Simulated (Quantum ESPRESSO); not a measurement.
# Energy and gap at +3 % biaxial strain: 2H-WSeTe, 1 layer

How the rows were computed: Quantum ESPRESSO 7.5 driven by ASE, PBE, GBRV ultrasoft, ESM (bc1); atomic heights clamped; cell area 10.230 Å² at zero strain.

| strain (%) | energy (meV a cell) | gap on the mesh (eV) |
| --- | --- | --- |
| −3 | 121.26 | 1.498 |
| −1.5 | 33.43 | 1.486 |
| 0 | 0.00 | 1.351 |
| +1.5 | 15.18 | 1.218 |

To predict: What are energy and gap at +3 %, and how stiff is the sheet?

**Fit.** About zero, E'' = (33.43 + 15.18 − 2 × 0.00)/1.5² = 21.60 meV per %² and E' = (15.18 − 33.43)/3 = −6.08 meV per %. With E = A K ε², where K = (C11 + C22)/2 + C12 (C11 + C12 for a hexagonal sheet), K = 21.60 × 10/(2 × 10.230) × 16.02 = 169 N/m. The parabola gives E(+3 %) = 0.00 + 3 × (−6.08) + 4.5 × 21.60 = 79.0 meV. Continuing the last slope, the gap is 2 × 1.218 − 1.351 = 1.085 eV.

**Check.** E = 73.2 meV and the gap 1.101 eV. The parabola misses by +5.8 meV, too high, since bonds soften under tension. The gap's line misses by −0.016 eV.

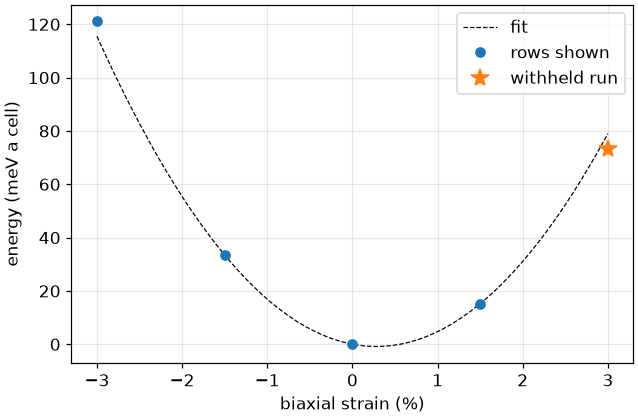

The rows shown, the fit and the withheld run.

**Limits.** Clamped heights stiffen sheets with several planes. Semilocal gap, no spin-orbit coupling.

Run time: 4.5 min on 2 MPI ranks of Arm Neoverse V2, shared host (Quantum ESPRESSO, whole script of 5 runs, PBE, TeWSe, k-mesh 12×12×1, cutoff 40 Ry).
